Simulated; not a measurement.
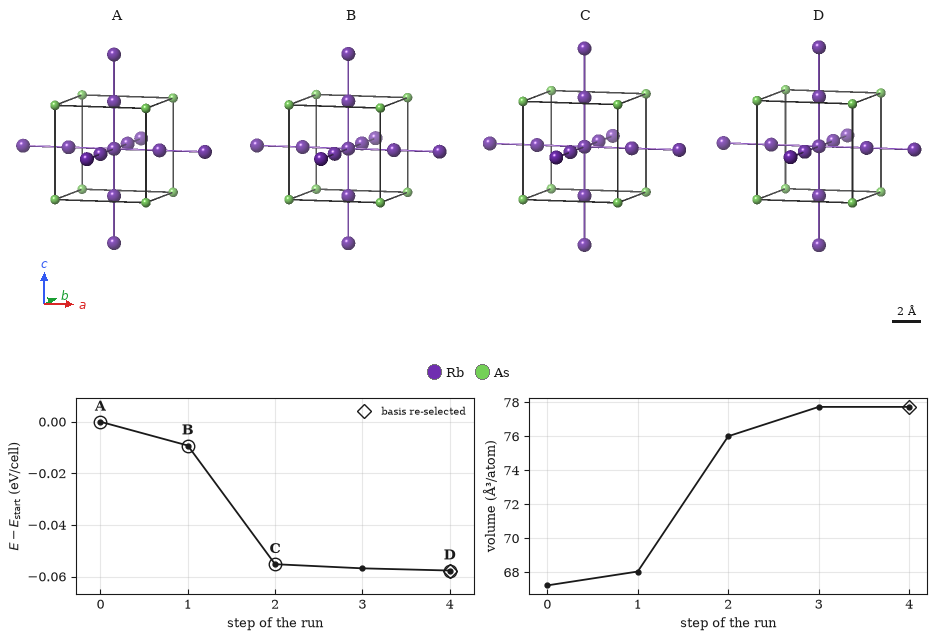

Frames of a relaxation of solid Rb4As (a generated structure, set up in Pm-3m), marked on the history of the run. A ball-and-stick model of the cell of the calculation, seen slightly off an axis.

Theory: DFT PBE, scalar-relativistic, plane waves, PAW. Set-up: plane-wave cutoff 420 eV; k-point mesh 6 × 6 × 6; occupations gaussian; smearing width 0.1 eV; no spin polarisation; cell and atoms relaxed; force threshold 0.01 eV/Å; at most 80 steps.

### Describe the path.

Over 3 accepted moves (4 points after the start) the energy falls by 57.6 meV per cell of the calculation. All forces vanish by symmetry, so only the cell relaxes. The pressure goes from 0.38 to 0.01 GPa. At 1 point the geometry stayed and the basis and grid were re-selected for the new cell (energy shift of 0.9 meV per cell of the calculation at most each time). No atom moves by more than 0.005 Å relative to the cell. The volume changes by +15.6 %, with a = b = c 6.953 → 7.298 Å (+5.0 %). Among the contacts that change: Rb–Rb 3.477 → 3.649 Å. The space group stays Pm-3m (No. 221). Cost: 54 s on 1 thread of Arm Neoverse V2, with other jobs on the host, peak memory 0.58 GiB. Energy changes below include the shifts from bases selected anew. From step 0 to 1: volume +1.2 %, energy −9.2 meV per cell of the calculation. From step 1 to 2: volume +11.7 %, energy −46.0 meV per cell of the calculation. From step 2 to 4: volume +2.3 %, energy −2.5 meV per cell of the calculation.

```tsv
step	E − E(0), meV/atom	pressure, GPa	volume, Å³/atom	note
0	0.00	0.38	67.230	
1	-1.84	0.34	68.046	
2	-11.04	0.05	76.010	
3	-11.36	0.01	77.738	
4	-11.53	0.01	77.738	same geometry, new basis
```
